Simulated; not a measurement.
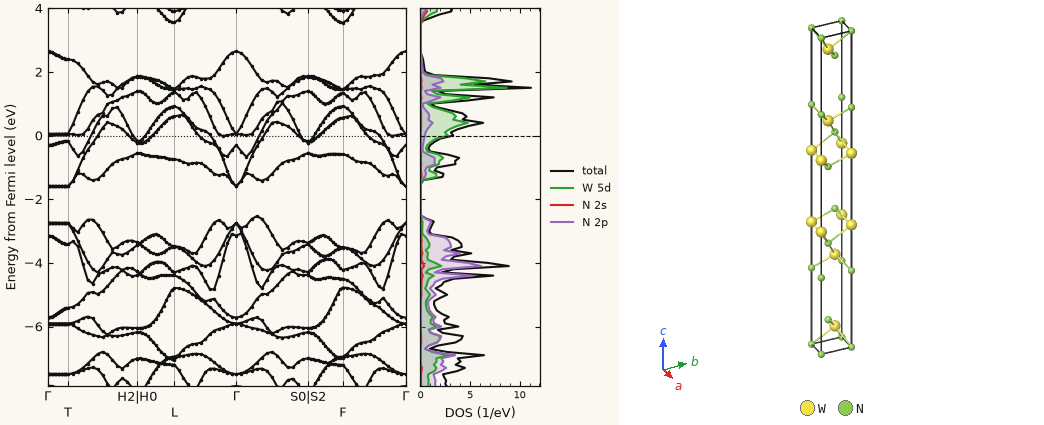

Band structure and density of states, beside the structure. Energies are counted from the Fermi level. The partial curves are projected on Löwdin-orthogonalised atomic shells.

This input was run:

```
crystal:
  lattice:
    - [1.5447172311, 0.8918429092, 8.0867029851]
    - [-1.5447172311, 0.8918429092, 8.0867029851]
    - [0.0, -1.7836858184, 8.0867029851]
  atoms:
    - { symbol: W, position: [0.3868899545, 0.3868899545, 0.3868899545] }
    - { symbol: W, position: [0.6131100455, 0.6131100455, 0.6131100455] }
    - { symbol: "N", position: [0.7580111015, 0.7580111015, 0.7580111015] }
    - { symbol: "N", position: [0.2419888985, 0.2419888985, 0.2419888985] }
    - { symbol: "N", position: [0.0, 0.0, 0.0] }
basis:
  ecutwfc: 420
kpoints:
  mp_grid: { grid: [12, 12, 12] }
  band_path:
    path:
      - [[0.0, 0.0, 0.0], [0.5, 0.5, 0.5], [0.8252248, 0.1747752, 0.5]]
      - [[0.5, -0.1747752, 0.1747752], [0.5, 0.0, 0.0], [0.0, 0.0, 0.0], [0.3373876, -0.3373876, 0.0]]
      - [[0.6626124, 0.0, 0.3373876], [0.5, 0.0, 0.5], [0.0, 0.0, 0.0]]
    npoints: 14
hamiltonian:
  xc: pbe
scf:
  occupations: { method: gaussian, width: 0.1 }
  n_extra_bands: 12
output:
  forces: true
  stress: true
  eigenvalues: true
  populations: true
  dos: { projected: true, de: 0.02, nscf_kmesh: { grid: [15, 15, 15] } }
  bader: true
  write_density: true
  write_potential: true
  elf: true
  volumetric_format: npy
```

Run as:
```bash
dft run input.yaml --threads 1 --pin off --max-ram 2560MiB --backend cpu --events-out ev --progress --plain --runs-dir out
```

Is there a gap at the Fermi level?

A metal: bands cross the Fermi level along this path.

The structure is an invented one, so it need not be a known or stable phase. The electron count is odd and the run has no spin polarisation, so a magnetic state may lie lower. Spin-orbit coupling is left out, which matters for W.

The PBE single point behind this (5 atoms in its input) took 76 s (wall time) on one thread of Intel Xeon 6975P-C (Granite Rapids), with a peak memory of 0.78 GiB. The host was shared, and the program was a development build.
